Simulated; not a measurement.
# Two runs on COW

System: COW, charge +2, multiplicity 3.
Method of run A: UKS PBE-D4/def2-SVP.

The geometry comes from this level: PBE0-D4/def2-TZVPP. Text and figures count atoms from 1; the logs count them from 0 in places.

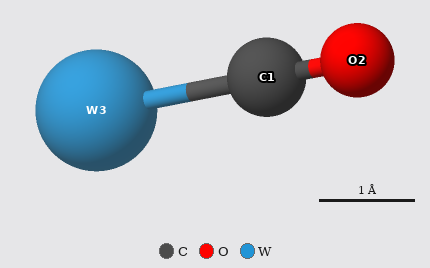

The structure (ball-and-stick view, seen at a tilt; atoms are numbered from 1 in the order of the input). Sticks mark near contacts.

Input, run A:
```yaml
crystal:
  periodic: [false, false, false]
  atoms:
    - { symbol: C, position_ang: [6.819e-05, 0.00353009, -0.32500665] }
    - { symbol: O, position_ang: [-4.495e-05, -0.00230719, -1.43705352] }
    - { symbol: W, position_ang: [-2.323e-05, -0.0012229, 1.76205018] }
magnetization:
  spin_polarized: true
  initial_magnetization: 2
total_charge: 2
basis:
  gaussian: { orbitals: def2-SVP }
hamiltonian:
  xc: pbe
  dispersion: d4
```

Command:
```bash
dft run input.yaml --threads 2 --pin off --max-ram 5120MiB --backend cpu --events-out ev --progress --plain --runs-dir out
```

Hardware: 2 threads of Arm Neoverse V2, 24 GiB of memory available, shared host.

Output (run A):
```
Engine: dft, aarch64-unknown-linux-gnu
Functional definition: PBE
  parameter kappa = 0.804
  parameter beta = 0.06672455060314922
  exchange = pbe_x(kappa = kappa, mu = beta*pi^2/3)
  correlation = pbe_c(beta = beta)
608 factors; their error is unknown
mean field evaluation 1: about -4771.8905 eV, gradient 1.2e2 eV
mean field evaluation 2: about -3915.7064 eV, gradient 1.9e2 eV
mean field evaluation 4: about -4796.2467 eV, gradient 1.0e2 eV
mean field evaluation 8: about -4826.1819 eV, gradient 9.6e1 eV
mean field evaluation 16: about -4877.9271 eV, gradient 1.1e-1 eV
mean field evaluation 32: about -4877.6741 eV, gradient 3.9e0 eV
mean field evaluation 64: about -4877.8975 eV, gradient 1.7e-2 eV
mean field evaluation 96: about -4877.8972 eV, gradient 1.0e-4 eV
mean field evaluation 128: about -4877.9071 eV, gradient 2.9e-1 eV
mean field evaluation 160: about -4877.9528 eV, gradient 2.3e-1 eV
mean field evaluation 192: about -4877.9535 eV, gradient 5.9e-3 eV
mean field evaluation 224: about -4877.9535 eV, gradient 7.2e-4 eV
mean field evaluation 256: about -4877.8703 eV, gradient 2.5e-1 eV
mean field evaluation 288: about -4877.9272 eV, gradient 8.1e-5 eV
mean field evaluation 320: about -4877.9533 eV, gradient 2.4e-3 eV
mean field evaluation 352: about -4877.9533 eV, gradient 1.5e-2 eV
mean field evaluation 384: about -4877.9494 eV, gradient 7.8e-1 eV
mean field evaluation 416: about -4877.9535 eV, gradient 1.7e-3 eV
mean field evaluation 448: about -4877.8436 eV, gradient 8.2e-1 eV
mean field -4877.95351985 eV, -179.2614854587 hartree, gradient 3.7e-6 eV, S^2 2.859775; 10 other end points of the search recorded, 0 dependent functions left out
reference -4877.95354914 eV, -179.2614865352 hartree; 14, 12 occupied and 46, 48 virtual orbitals, 608 factors
Total energy: -4877.99514734 eV, -179.2630152410 hartree
```

Run B used a changed input.

The two runs side by side:

```csv
quantity,run A,run B
outcome,converged,converged
total energy (hartree),−179.263015,−179.220386
⟨S²⟩,2.860,2.864
basis functions,60,60
wall time (shared host),1.8 min,2.8 min
```

Which change of the input explains these differences?

The change (lines with − go, lines with + come):
```diff
-  xc: pbe
+  xc: pbe0
```

The total energies belong to different methods, so their difference says nothing on which is more stable or more accurate. The functional changes from PBE to PBE0. On the same kind of shared host run B took about 1.6 times as long.

Output (run B):
```
Engine: dft, aarch64-unknown-linux-gnu
Functional definition: PBE0
  parameter a = 0.25
  parameter kappa = 0.804
  parameter beta = 0.06672455060314922
  exchange = (1 - a)*pbe_x(kappa = kappa, mu = beta*pi^2/3) + a*exact_x
  correlation = pbe_c(beta = beta)
591 factors; integrals over basis functions are off by at most 8.6e-4 eV
mean field evaluation 1: about -4785.9334 eV, gradient 1.1e2 eV
mean field evaluation 2: about -3959.3383 eV, gradient 2.0e2 eV
mean field evaluation 4: about -4816.8091 eV, gradient 9.4e1 eV
mean field evaluation 8: about -4835.0270 eV, gradient 8.9e1 eV
mean field evaluation 16: about -4876.7670 eV, gradient 4.8e-1 eV
mean field evaluation 32: about -4876.6920 eV, gradient 4.0e-1 eV
mean field evaluation 64: about -4876.8000 eV, gradient 2.0e-2 eV
mean field evaluation 96: about -4876.8001 eV, gradient 9.4e-4 eV
mean field evaluation 128: about -4876.8002 eV, gradient 6.2e-5 eV
mean field evaluation 160: about -4876.8002 eV, gradient 1.8e-2 eV
mean field evaluation 192: about -4876.8002 eV, gradient 2.5e-4 eV
mean field evaluation 224: about -4876.8000 eV, gradient 1.5e-2 eV
mean field evaluation 256: about -4876.8000 eV, gradient 1.9e-2 eV
mean field evaluation 288: about -4876.8001 eV, gradient 1.4e-3 eV
mean field evaluation 320: about -4876.8001 eV, gradient 1.6e-1 eV
mean field evaluation 352: about -4876.8000 eV, gradient 3.0e-4 eV
mean field evaluation 384: about -4876.8000 eV, gradient 1.2e-4 eV
mean field evaluation 416: about -4876.8001 eV, gradient 4.5e-4 eV
mean field evaluation 448: about -4876.8002 eV, gradient 4.2e-2 eV
mean field evaluation 480: about -4876.8002 eV, gradient 2.9e-3 eV
mean field -4876.80019337 eV, -179.2191014924 hartree, gradient 2.2e-6 eV, S^2 2.863779; 8 other end points of the search recorded, 0 dependent functions left out
reference -4876.80021512 eV, -179.2191022919 hartree; 14, 12 occupied and 46, 48 virtual orbitals, 591 factors
Total energy: -4876.83515184 eV, -179.2203861925 hartree
```

For both runs: ⟨S²⟩ is 2.86 against 2.00 for a pure state: the solution is spin-contaminated.
